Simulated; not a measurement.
# H7NSi2···H2S: what the fields show

```yaml
atoms:
  - { symbol: Si, position_ang: [-0.4216, 0.4802, -0.7952] }
  - { symbol: Si, position_ang: [0.0499, -1.4296, 0.5127] }
  - { symbol: H, position_ang: [0.8687, 1.2650, -0.9832] }
  - { symbol: H, position_ang: [-1.3930, 1.4129, -0.1257] }
  - { symbol: N, position_ang: [-1.2068, -0.0968, -2.2552] }
  - { symbol: H, position_ang: [1.5348, 0.6416, 2.9461] }
  - { symbol: S, position_ang: [0.7412, 1.6351, 2.4589] }
  - { symbol: H, position_ang: [1.4512, -1.4144, 1.0701] }
  - { symbol: H, position_ang: [-0.9154, -1.5930, 1.6568] }
  - { symbol: H, position_ang: [-0.0614, -2.6626, -0.3553] }
  - { symbol: H, position_ang: [-1.5933, 0.5972, -2.9026] }
  - { symbol: H, position_ang: [-0.7478, -0.8427, -2.7855] }
  - { symbol: H, position_ang: [1.6935, 2.0072, 1.5582] }
```

These are results of RKS PBE/def2-SVP, not measurements.

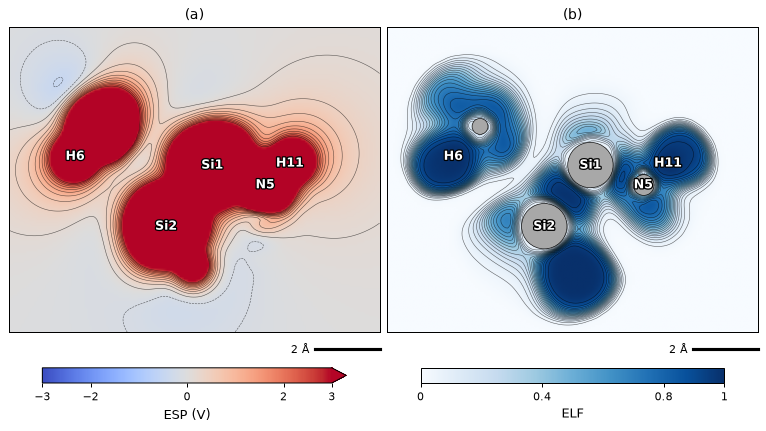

Figure 1. (a) molecular electrostatic potential; (b) electron localisation function on the plane of atoms Si2, Si1 and N5. Grey discs cover the atomic cores in the ELF map.

What does the map show?

Answer.
- The plane passes through Si, N and H nuclei.
- Si–N (1.76 Å): the ELF peaks at about 0.90 between the atoms: a polar covalent bond.
- Si–Si (2.36 Å): the ELF peaks at about 1 between the atoms, as expected for localised, covalent bonding.
- N–H (1.02 Å): the ELF climbs to about 1 towards the hydrogen, as it does in any bond to H (a covalent bond by its length).
- Outside the dense part of the complex the potential is most negative (−0.4 V) near S7, which lies off the plane.

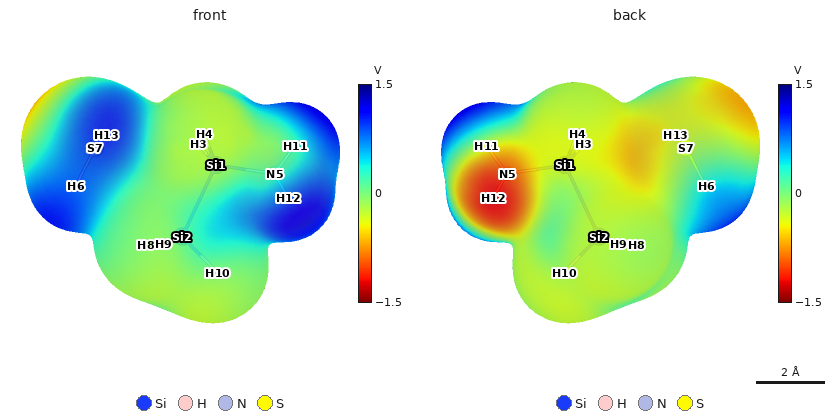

Figure 2. The molecular electrostatic potential painted on the density surface at 0.001 e/bohr³, seen from the front and from behind; red is negative and blue positive.

Where is the surface potential most negative and most positive?

Answer. The most negative region (about −1.2 V, or −28 kcal/mol for a unit charge) lies over N5, the most positive (about +1.2 V, or +28 kcal/mol for a unit charge) over H11 and H12. N5 is a likely acceptor of a hydrogen bond.

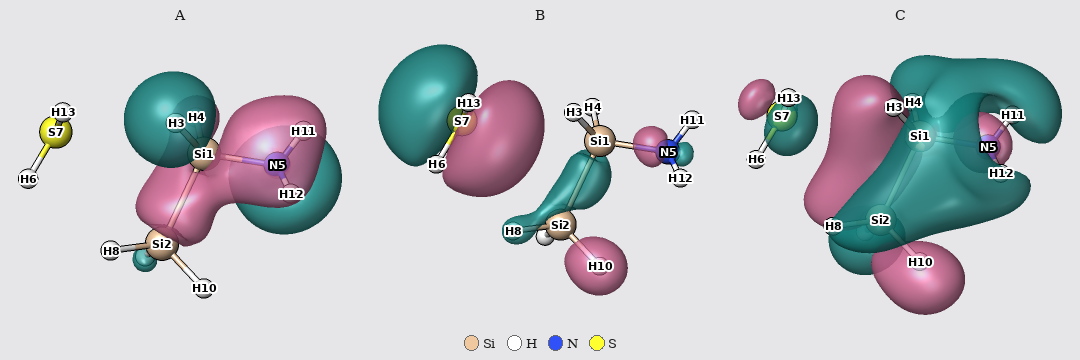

Figure 3. Three frontier orbitals at ±0.06 Å⁻³ᐟ² (teal and pink are the two phases), in no order.

Which picture is the HOMO−1, the HOMO and the LUMO?

Answer. B is the HOMO−1 (−6.14 eV). By Hirshfeld shares it lies mainly on S7 (about 85 %); largely a lone pair of S7. A is the HOMO (−5.61 eV). It lies mainly on N5 (about 60 %) and H3 (about 10 %). C is the LUMO (−0.45 eV). It lies mainly on Si1 (about 30 %), Si2 (about 25 %), N5 (about 10 %) and H10 (about 5 %).

What is the HOMO–LUMO gap?

Answer. 5.16 eV between the orbital energies.

Time and hardware: the PBE/def2-SVP relaxation behind this (13 atoms in its input) needed 14 s of wall time on 2 threads of AMD EPYC 9R45 (Zen 5), with a peak memory of 0.18 GiB. The command was `dft run input.yaml --threads 2 --pin off --max-ram 3072MiB --backend cpu --events-out ev --progress --plain --runs-dir out`. The host was shared, and the program was a development build.
